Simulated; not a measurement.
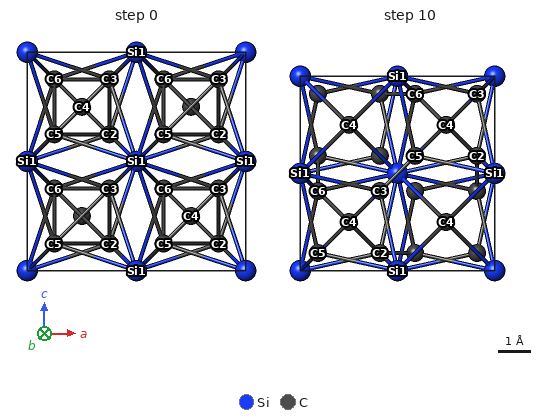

The structure of crystalline SiC$_{5}$ (a generated structure, set up in F-43m) (coarse preliminary run) before (left) and after (right) a relaxation, at one scale.

Style: ball-and-stick. Shown: the conventional cell (4 times the calculation's cell), along the b axis. Lengths and directions refer to the drawn axes.

Computed with DFT PBE, scalar-relativistic, plane waves, PAW.

Input
```yaml
crystal:
  lattice:
    - [0.0, 3.43955481, 3.43955481]
    - [3.43955481, 0.0, 3.43955481]
    - [3.43955481, 3.43955481, 0.0]
  atoms:
    - { symbol: Si, position: [0.5, 0.5, 0.5] }
    - { symbol: C, position: [0.37197143, 0.87600952, 0.87600952], spin: 1.0 }
    - { symbol: C, position: [0.87600952, 0.87600952, 0.87600952], spin: 1.0 }
    - { symbol: C, position: [0.25, 0.25, 0.25], spin: 1.0 }
    - { symbol: C, position: [0.87600952, 0.87600952, 0.37197143], spin: 1.0 }
    - { symbol: C, position: [0.87600952, 0.37197143, 0.87600952], spin: 1.0 }
basis:
  ecutwfc: 420
kpoints:
  mp_grid: { grid: [4, 4, 4] }
hamiltonian:
  xc: pbe
scf:
  occupations: { method: gaussian, width: 0.1 }
  lower_state_search: "off"
output:
  forces: true
  stress: true
  eigenvalues: true
  populations: true
magnetization:
  spin_polarized: true
relax:
  adjacent_minimum: "off"
  f_tol: 0.04
  max_steps: 70
  cell: { stress_tol: 0.4 }
```

Run as
```bash
dft run input.yaml --threads 1 --pin off --max-ram 2560MiB --backend cpu --events-out ev --progress --plain --runs-dir out
```

Describe what moved and what it gained.

Over 8 accepted moves (10 points after the start) the energy falls by 1201 meV per atom. The largest force component goes from 0.14 to 0.0035 eV/Å. Pressure: −25.37 GPa at the start and −0.37 GPa at the end. The line search rejected the trial step at point 4 of the run, counted from 0. The SCF was repeated once at an unchanged geometry on a basis and grid sized afresh for the cell, which shifted the energy by 2.4 meV per atom at most. The largest moves relative to the cell, 0.35 Å, are those of C2, C3, C5 and C6. C3 goes along [1 −1 1]. Si stays in place. The drawn cell changes as follows: a = b = c 6.879 → 6.124 Å (−11.0 %); the volume changes by −29.5 %. Some distances before and after: C2–C3 2.412 → 1.568 Å, Si1–C4 2.979 → 2.652 Å, C2–C3 (another image) 2.452 → 2.762 Å, Si1–C2 2.854 → 2.627 Å. The space group stays F-43m (No. 216). The program noted that the starting moments weren't kept.

Run time: the PBE cell relaxation behind this (6 atoms in its input) took 63 s of wall time on one thread of Intel Xeon at 2.7 GHz, with a peak memory of 0.38 GiB. The host was shared, and the program was a development build.
